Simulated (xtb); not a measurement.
Run report: C4H6S, single-point calculation

The run: single-point calculation of C4H6S, SMILES C=CSC=C. Method and program: GFN1-xTB (xtb 6.7.1 later snapshot).

The geometry comes from this level: GFN2-xTB.

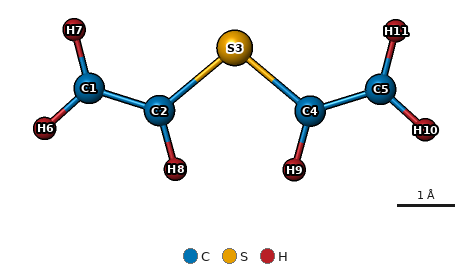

Fig. 1: The structure as given in the input (ball-and-stick view, seen at a tilt; atoms are numbered from 1 in the order of the input).

Input file (start.xyz):
```
11

C     -0.98281     1.86066     1.57383
C     -0.76320     0.82408     0.78261
S      0.81914     0.43076     0.12446
C      0.44256    -1.00682    -0.81576
C      1.34088    -1.65956    -1.53390
H     -1.96657     2.06939     1.95642
H     -0.19127     2.52948     1.86297
H     -1.54792     0.14514     0.48375
H     -0.59041    -1.31601    -0.75600
H      1.07279    -2.53757    -2.09474
H      2.36681    -1.33957    -1.58363
```

File xcontrol:
```
$scc
   guess=sad
$end
```

Run as:
```bash
xtb start.xyz --input xcontrol --gfn 1 --parallel 1 > xtb.out
```

Output:
```
* xtb version 6.7.1
   ID    Z sym.   atoms
    1    6 C      1, 2, 4, 5
    2   16 S      3
    3    1 H      6-11

           -------------------------------------------------
          |                Calculation Setup                |
           -------------------------------------------------

          program call               : xtb start.xyz --input xcontrol --gfn 1 --parallel 1
          coordinate file            : start.xyz
          omp threads                :                     1

           -------------------------------------------------
          |                 G F N 1 - x T B                 |
           -------------------------------------------------

      * Hamiltonian:
        H0-scaling (s, p, d)           1.850000    2.250000    2.000000
        zeta-weighting                 0.000000
      * Dispersion:
        s8                             2.400000
        a1                             0.630000
        a2                             5.000000
        s9                             0.000000
      * Repulsion:
        kExp                           1.500000
        rExp                           1.000000
      * Coulomb:
        alpha                          2.000000
        third order                    atomic
        anisotropic                    false
      * Halogen bond correction:
        rad-scale                      1.300000
        damping                        0.440000

          ...................................................
          :                      SETUP                      :
          :.................................................:
          :  # basis functions                  38          :
          :  # atomic orbitals                  37          :
          :  # shells                           23          :
          :  # electrons                        28          :
          :  # halogen bonds                     0          :
          :  max. iterations                   250          :
          :  Hamiltonian                  GFN1-xTB          :
          :  restarted?                      false          :
          :  GBSA solvation                  false          :
          :  PC potential                    false          :
          :  electronic temp.          300.0000000     K    :
          :  accuracy                    1.0000000          :
          :  -> integral cutoff          0.2500000E+02      :
          :  -> integral neglect         0.1000000E-07      :
          :  -> SCF convergence          0.1000000E-05 Eh   :
          :  -> wf. convergence          0.2000000E-04 e    :
          :  Broyden damping             0.4000000          :
          :  net charge                          0          :
          :  unpaired electrons                  0          :
          ...................................................

 iter      E             dE          RMSdq      gap      omega  full diag
   1    -15.5306203 -0.155306E+02  0.831E+00    4.16       0.0  T
   2    -15.5420398 -0.114195E-01  0.504E+00    3.74       1.0  T
   3    -15.5389076  0.313226E-02  0.873E-01    4.03       1.0  T
   4    -15.5433044 -0.439683E-02  0.246E-02    3.84       1.2  T
   5    -15.5433085 -0.406552E-05  0.848E-03    3.85       3.6  T
   6    -15.5433090 -0.564850E-06  0.240E-03    3.84      12.5  T
   7    -15.5433091 -0.429111E-07  0.215E-04    3.84     140.3  T
   8    -15.5433091 -0.901892E-10  0.538E-05    3.84     560.5  T
   9    -15.5433091 -0.404476E-11  0.139E-05    3.84    2169.2  T

   *** convergence criteria satisfied after 9 iterations ***

         #    Occupation            Energy/Eh            Energy/eV
      -------------------------------------------------------------
         1        2.0000           -0.8807196             -23.9656
       ...           ...                  ...                  ...
         8        2.0000           -0.5278675             -14.3640
         9        2.0000           -0.5058123             -13.7639
        10        2.0000           -0.4940173             -13.4429
        11        2.0000           -0.4852187             -13.2035
        12        2.0000           -0.4664731             -12.6934
        13        2.0000           -0.4549167             -12.3789
        14        2.0000           -0.3942210             -10.7273 (HOMO)
        15                         -0.2529576              -6.8833 (LUMO)
        16                         -0.2314471              -6.2980
        17                         -0.1815497              -4.9402
        18                         -0.1549073              -4.2152
        19                         -0.1094399              -2.9780
       ...                                ...                  ...
        37                          0.6080855              16.5468
      -------------------------------------------------------------
                  HL-Gap            0.1412634 Eh            3.8440 eV
             Fermi-level           -0.3235893 Eh           -8.8053 eV

 SCC (total)                   0 d,  0 h,  0 min,  0.008 sec
 SCC setup                      ...        0 min,  0.000 sec (  1.017%)
 Dispersion                     ...        0 min,  0.000 sec (  0.630%)
 classical contributions        ...        0 min,  0.000 sec (  0.108%)
 integral evaluation            ...        0 min,  0.002 sec ( 22.849%)
 iterations                     ...        0 min,  0.003 sec ( 33.506%)
 molecular gradient             ...        0 min,  0.003 sec ( 39.601%)
 printout                       ...        0 min,  0.000 sec (  2.133%)

         :::::::::::::::::::::::::::::::::::::::::::::::::::::
         ::                     SUMMARY                     ::
         :::::::::::::::::::::::::::::::::::::::::::::::::::::
         :: total energy             -15.316175811691 Eh    ::
         :: gradient norm              0.016318382440 Eh/a0 ::
         :: HOMO-LUMO gap              3.843972230348 eV    ::
         ::.................................................::
         :: SCC energy               -15.543309070672 Eh    ::
         :: -> electrostatic           0.002224740921 Eh    ::
         :: repulsion energy           0.230942472364 Eh    ::
         :: dispersion energy         -0.003809213383 Eh    ::
         :: halogen bond corr.         0.000000000000 Eh    ::
         :: add. restraining           0.000000000000 Eh    ::
         :: total charge               0.000000000000 e     ::
         :::::::::::::::::::::::::::::::::::::::::::::::::::::

           -------------------------------------------------
          |                Property Printout                |
           -------------------------------------------------

    * Orbital Energies and Occupations

         #    Occupation            Energy/Eh            Energy/eV
      -------------------------------------------------------------
         1        2.0000           -0.8807196             -23.9656
         2        2.0000           -0.6512690             -17.7219
         3        2.0000           -0.6449561             -17.5501
         4        2.0000           -0.6070745             -16.5193
         5        2.0000           -0.5925800             -16.1249
         6        2.0000           -0.5692139             -15.4891
         7        2.0000           -0.5434909             -14.7891
         8        2.0000           -0.5278675             -14.3640
         9        2.0000           -0.5058123             -13.7639
        10        2.0000           -0.4940173             -13.4429
        11        2.0000           -0.4852187             -13.2035
        12        2.0000           -0.4664731             -12.6934
        13        2.0000           -0.4549167             -12.3789
        14        2.0000           -0.3942210             -10.7273 (HOMO)
        15                         -0.2529576              -6.8833 (LUMO)
        16                         -0.2314471              -6.2980
        17                         -0.1815497              -4.9402
        18                         -0.1549073              -4.2152
        19                         -0.1094399              -2.9780
        20                         -0.1052653              -2.8644
        21                         -0.1044908              -2.8433
        22                         -0.0752361              -2.0473
        23                         -0.0583309              -1.5873
        24                         -0.0469540              -1.2777
        25                         -0.0371157              -1.0100
       ...                                ...                  ...
        37                          0.6080855              16.5468
      -------------------------------------------------------------
                  HL-Gap            0.1412634 Eh            3.8440 eV
             Fermi-level           -0.3235893 Eh           -8.8053 eV

  Mulliken/CM5 charges         n(s)   n(p)   n(d)
     1     -0.10896 -0.21058   1.035  3.074  0.000
     2      0.04160 -0.00351   1.064  2.895  0.000
     3     -0.07457 -0.11499   1.919  4.147  0.008
     4      0.04159 -0.00352   1.064  2.895  0.000
     5     -0.10890 -0.21054   1.035  3.074  0.000
     6      0.03750  0.09116   0.962  0.000  0.000
     7      0.03754  0.09232   0.962  0.000  0.000
     8      0.02954  0.08805   0.970  0.000  0.000
     9      0.02956  0.08806   0.970  0.000  0.000
    10      0.03753  0.09121   0.962  0.000  0.000
    11      0.03756  0.09235   0.962  0.000  0.000

Wiberg/Mayer (AO) data.
largest (>0.10) Wiberg bond orders for each atom

 ---------------------------------------------------------------------------
     #   Z sym  total        # sym  WBO       # sym  WBO       # sym  WBO
 ---------------------------------------------------------------------------
     1   6      3.991 --     2      1.918     7      0.979     6      0.974
     2   6      3.973 --     1      1.918     3      1.057     8      0.972
     3  16      2.340 --     2      1.057     4      1.057
     4   6      3.973 --     5      1.918     3      1.057     9      0.972
     5   6      3.991 --     4      1.918    11      0.979    10      0.974
     6   1      1.005 --     1      0.974
     7   1      1.003 --     1      0.979
     8   1      1.004 --     2      0.972
     9   1      1.004 --     4      0.972
    10   1      1.005 --     5      0.974
    11   1      1.003 --     5      0.979
 ---------------------------------------------------------------------------

Topologies differ in total number of bonds
Writing topology from bond orders to xtbtopo.mol

 dipole moment from electron density (au)
     X       Y       Z
  -0.3723  -0.2018  -0.0508  total (Debye):    1.084

           -------------------------------------------------
          | TOTAL ENERGY              -15.316175811691 Eh   |
          | GRADIENT NORM               0.016318382440 Eh/α |
          | HOMO-LUMO GAP               3.843972230348 eV   |
           -------------------------------------------------

------------------------------------------------------------------------
------------------------------------------------------------------------
 total:
 *  cpu-time:     0 d,  0 h,  0 min,  0.013 sec
 * ratio c/w:     1.000 speedup
 SCF:
 *  cpu-time:     0 d,  0 h,  0 min,  0.008 sec
 * ratio c/w:     1.000 speedup
```

Standard error:
```
normal termination of xtb
```

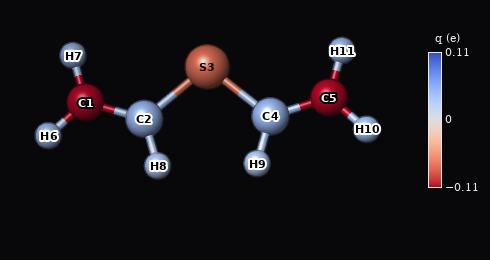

Fig. 2: Mulliken charges, as the colour of each atom (ball-and-stick view, seen at a tilt; atoms are numbered from 1 in the order of the input). By element: C −0.11 to +0.04, S −0.07 and H +0.03 to +0.04 e.

Results in brief:

| quantity | value |
| --- | --- |
| outcome | converged |
| electrons treated | 28 |
| total energy | −15.316176 hartree |
| dispersion energy | −0.003809 hartree |
| basis functions | 38 |
| HOMO | −10.73 eV |
| LUMO | −6.88 eV |
| dipole moment | 1.08 D |
| hardware | 1 thread of Arm Neoverse V1, 24 GiB of memory available, shared host |
| peak memory | 0.073 GiB |

Remarks:

Settings chosen away from the usual ones: method = gfn1-xtb; task = energy; x = {"guess": "sad"}.
